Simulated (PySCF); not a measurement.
## Electronic structure of C₄H₁₂FPSi₂ (SMILES FCC/C(=C/[SiH3])[SiH2]P) in real space

Input file:

```
{"job": {"kind": "nmr", "xc": "PBE0", "basis": "pcSseg-1"}, "charge": 0, "multiplicity": 1}
F     -1.618267    -0.924530    -2.101348
C     -2.130570    -0.390717    -0.943534
C     -1.373532    -0.913320     0.272284
C      0.075680    -0.496891     0.221045
C      1.011394    -1.382087    -0.123648
Si     2.862476    -1.149043    -0.330033
Si     0.461534     1.315286     0.621055
P     -1.463355     2.336000     1.194743
H     -2.037638     0.698121    -1.032060
H     -3.187507    -0.674203    -0.908928
H     -1.860501    -0.503851     1.161621
H     -1.456464    -2.002905     0.297026
H      0.674342    -2.394498    -0.338345
H      3.193101    -1.280781    -1.751315
H      3.305558     0.151329     0.170734
H      3.525281    -2.220375     0.421996
H      1.341350     1.397749     1.794297
H      1.101460     1.988055    -0.517180
H     -1.582672     3.077278     0.034083
H     -0.846818     3.380063     1.854468
```

Launched as:

```sh
OMP_NUM_THREADS=1 python probes_run.py task.json out
```

Geometry: GFN2-xTB.

Level of theory: PBE0/pcSseg-1, SCF density, gas phase, non-relativistic in PySCF.

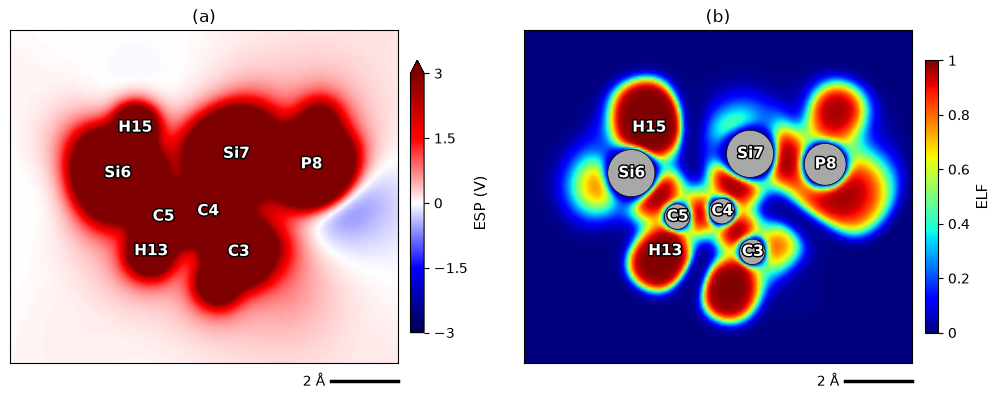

Figure 1. (a) electrostatic potential; (b) electron localisation function on the plane of atoms C3, C4 and Si7. Grey discs cover the atomic cores in the ELF map.

### Interpret the plot.

- The section cuts through C, Si, P and H sites.
- C–C (1.33 Å): the ELF peaks at about 0.90 between the atoms (a multiple bond).
- C–Si (1.88 Å): the ELF peaks at about 0.95 between the atoms (a shared electron pair).
- Si–P (2.25 Å): the ELF peaks at about 0.95 between the atoms; a covalent bond.
- C–H (1.09 Å): the ELF climbs to about 1 towards the hydrogen, as it does in any bond to H (a covalent bond by its length).
- C–C (1.51 Å): the ELF peaks at about 0.95 between the atoms: a covalent bond.
- The ELF also peaks beside P8, away from the bonds: lone-pair regions.
- In this plane, outside the dense part of the molecule, the potential is most negative (−0.6 V) near P8.

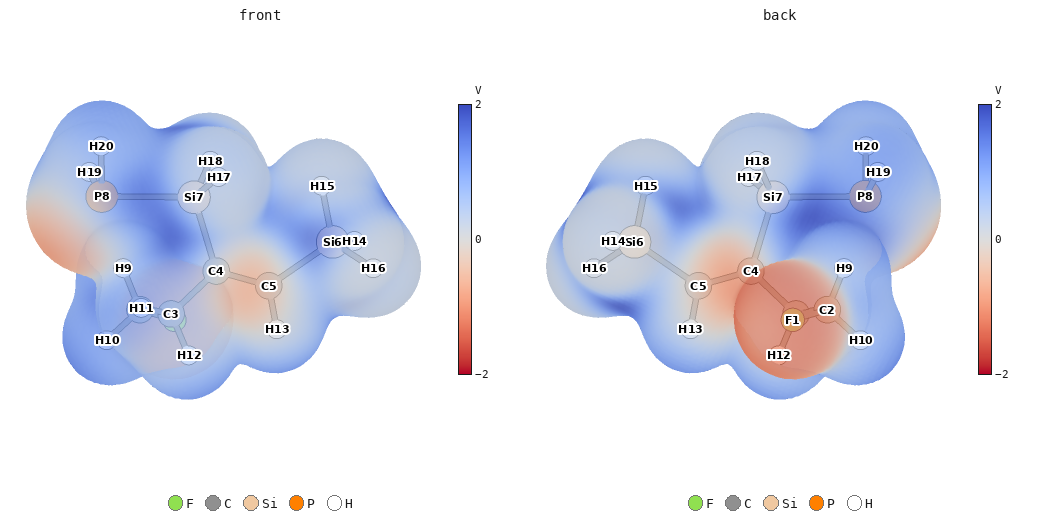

Figure 2. The molecular electrostatic potential painted on the density surface at 0.004 e/bohr³, seen from the front and from behind; the colour scale runs from red (negative) to blue (positive).

### Describe the electrostatic potential map.

The most negative region (about −1.3 V) lies over F1, the most positive (about +1.8 V) over Si6 and Si7.

### What dipole moment does the calculation give?

Its dipole moment is 1.13 D.

Time and hardware: the PBE0/pcSseg-1 NMR shielding run behind this (20 atoms in its input) needed 2.2 min on one thread of Intel Xeon at 2.5 GHz, with a peak memory of 0.94 GiB. The host was shared with other jobs.
